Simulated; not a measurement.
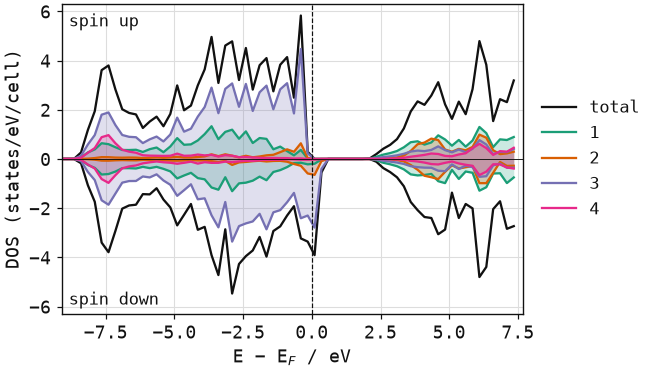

Density of states. Energies are counted from the Fermi level. The partial curves are projected on Löwdin-orthogonalised atomic shells. Spin-down states are drawn negative.

System: ScSi7C8 (defect cell), 16 atoms in the cell.

Level of theory: DFT with r2SCAN, PAW plane waves, spin-polarised, 5×5×5 k mesh, 500 eV cutoff, Gaussian smearing of 0.052 eV.

**The numbered curves are projections. Which is which? The candidates: C 2p, Sc 3d, Si 3p, Si 3s.**

1 is Si 3p; 2 is Sc 3d; 3 is C 2p; 4 is Si 3s.

**What is the density of states at the Fermi level?**

It is a half-metal: only one spin has states at the Fermi level. The density of states at the Fermi level isn't well fixed here: it changes fast, and within 0.3 eV it runs from 1.2 to 6.9 per eV and cell.

The atoms aren't at rest in this cell (largest force 7.5 eV/Å), so the relaxed material can differ.

The run behind this (16 atoms in its input) needed 45 s of wall time on 2 threads (processor not recorded). The program was a development build.
